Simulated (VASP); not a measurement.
System: YPdF.

```
Y Pd F
1.0
     3.85167    0.00000    0.00000
    -1.92583    3.33564    0.00000
     0.00000    0.00000    4.36427
Y Pd F
1 1 1
Direct
  0.00000 0.00000 0.00000
  0.66667 0.33333 0.50000
  0.33333 0.66667 0.50000
```

Space group P-6m2; a cell that goes back to a database of computed crystals (as listed there, or changed since), not necessarily the ambient phase; a generated structure, not necessarily the stable one; computed pressure about 3 GPa in this cell.

The calculation used Kohn-Sham DFT of a periodic cell, PBE, VASP PAW PBE potentials, recommended in VASP.

### What can the converged valence pseudo-density and electron localisation function tell about the bonding?

Pd–F (2.22 Å): ρ at the midpoint is about 0.4 e/Å³; the ELF is about 0.10 at the midpoint: no localised pair shows between them.
Y–F (3.12 Å): ρ at the midpoint is about 0.08 e/Å³; the ELF is about 0.05 at the midpoint; a largely ionic contact.

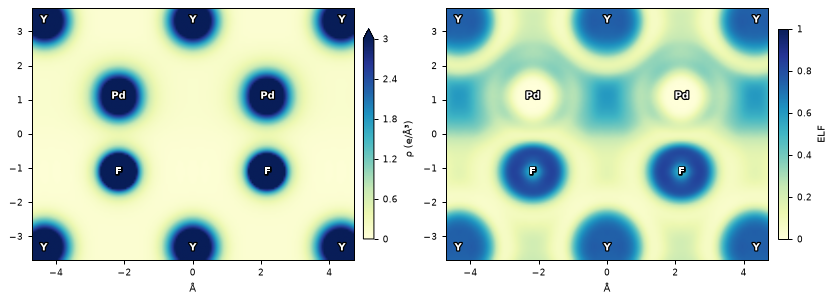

Computed valence pseudo-density and electron localisation function on the (110) plane of the conventional cell, in this order. 

Timing: the PBE single point behind this (3 atoms in its input) took 65 s of wall time on one MPI rank of AMD EPYC 7R13 (Zen 3). Command: `mpirun -np 1 vasp_std > vasp.out`. The host was shared with other jobs.
